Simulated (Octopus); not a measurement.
# ZrI4 (SMILES [I][Zr]([I])([I])[I]) at PBE (scalar, in the pseudopotentials, pseudodojo_pbe potentials, box margin 4.5 angstrom, extra states 2, grid spacing 0.19 angstrom, mix field default)

Aim: the energy change on altering one bond length of ZrI4 at PBE (scalar, in the pseudopotentials, pseudodojo_pbe potentials, box margin 4.5 angstrom, extra states 2, grid spacing 0.19 angstrom, mix field default), from 2 runs. 

Program for the calculation: Octopus 16.4.

5 further runs of the same task are left out: 5 set aside as unsound or not needed.

### Step 1. Starting point

The species is ZrI4 (5 atoms), meant as a singlet with charge 0. SMILES: `[I][Zr]([I])([I])[I]`. The shape is that of a PBE0-D4/def2-TZVP optimisation.

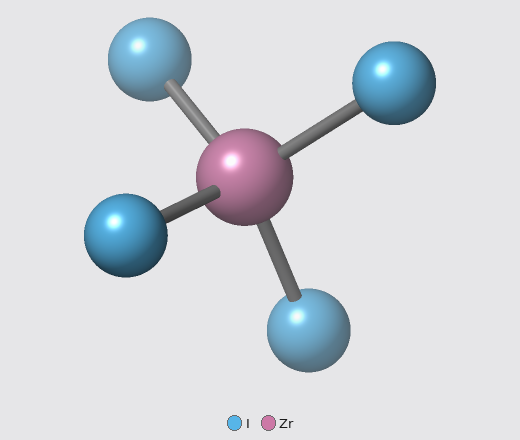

The structure, seen from a chosen angle (iodine blue, zirconium pink).

### Step 2. Energy and gradient at PBE (scalar, in the pseudopotentials, pseudodojo_pbe potentials, box margin 4.5 angstrom, extra states 2, grid spacing 0.19 angstrom, mix field default)

The run is started by

```sh
OMP_NUM_THREADS=1 octopus > gs.log
```

What it wrote:

```text
Version                : 16.4
[... 135 lines left out ...]
Converged eigenvectors: 0
[... 6 lines left out ...]
  [output of 3 eigenvalues skipped: maximum error = 4.9E-02]
[... 10 lines left out ...]
#  State  Eigenvalue [eV]  Occupation    Error
[... 5 lines left out ...]
  [output of 3 eigenvalues skipped: maximum error = 8.2E-03]
[... 55 lines left out ...]
Converged eigenvectors: 0
#  State  Eigenvalue [eV]  Occupation    Error
[... 5 lines left out ...]
  [output of 3 eigenvalues skipped: maximum error = 4.1E-07]
[... 10 lines left out ...]
#  State  Eigenvalue [eV]  Occupation    Error
[... 5 lines left out ...]
  [output of 3 eigenvalues skipped: maximum error = 3.6E-07]
[... 6 lines left out ...]
Info: SCF converged in   19 iterations
[... 1 line left out ...]
**   Some of the states are not fully converged!
[... 1 line left out ...]
Octopus emitted 1 warning.
```

Run time: 43 s. Hardware: 1 thread of Intel Xeon 6975P-C (Granite Rapids), shared host; peak memory 0.18 GiB.

### Step 3. The distorted shape, same level

The run is started by

```sh
OMP_NUM_THREADS=1 octopus > gs.log
```

What it wrote:

```text
Version                : 16.4
[... 36 lines left out ...]
Refinement of some symmetry elements was terminated before convergence was reached.
[... 105 lines left out ...]
Converged eigenvectors: 0
[... 6 lines left out ...]
  [output of 3 eigenvalues skipped: maximum error = 4.7E-02]
[... 10 lines left out ...]
#  State  Eigenvalue [eV]  Occupation    Error
[... 5 lines left out ...]
  [output of 3 eigenvalues skipped: maximum error = 1.1E-02]
[... 52 lines left out ...]
Converged eigenvectors: 0
#  State  Eigenvalue [eV]  Occupation    Error
[... 5 lines left out ...]
  [output of 3 eigenvalues skipped: maximum error = 1.3E-06]
[... 10 lines left out ...]
#  State  Eigenvalue [eV]  Occupation    Error
[... 5 lines left out ...]
  [output of 3 eigenvalues skipped: maximum error = 4.8E-07]
[... 6 lines left out ...]
Info: SCF converged in   18 iterations
[... 1 line left out ...]
**   Some of the states are not fully converged!
[... 1 line left out ...]
Octopus emitted 2 warnings.
```

Wall time 60 s (1 thread of Intel Xeon 6975P-C (Granite Rapids), shared host); peak memory 0.19 GiB.

### Step 4. What came out

Level: PBE (scalar, in the pseudopotentials, pseudodojo_pbe potentials, box margin 4.5 angstrom, extra states 2, grid spacing 0.19 angstrom, mix field default).

```
                                                          quantity          value
                                         first shape: total energy  -102.54269 Eh
                                        first shape: dipole moment         0.00 D
                                          first shape: HOMO energy       -6.81 eV
                             first shape: largest force on an atom     0.314 eV/Å
                                     distorted shape: total energy  -102.50580 Eh
                                    distorted shape: dipole moment         3.53 D
                                      distorted shape: HOMO energy       -6.03 eV
                         distorted shape: largest force on an atom     2.157 eV/Å
energy change with the Zr2–I4 bond stretched from 2.674 to 3.343 Å       1.004 eV
```

What this shows: With the Zr2–I4 bond stretched from 2.674 to 3.343 Å the energy rises by 1.00 eV (23 kcal/mol). The first shape isn't relaxed at this level, so the change isn't measured from a minimum. The largest force (first shape) is 0.31 eV/Å: the shape isn't a stationary point for this species at this level.
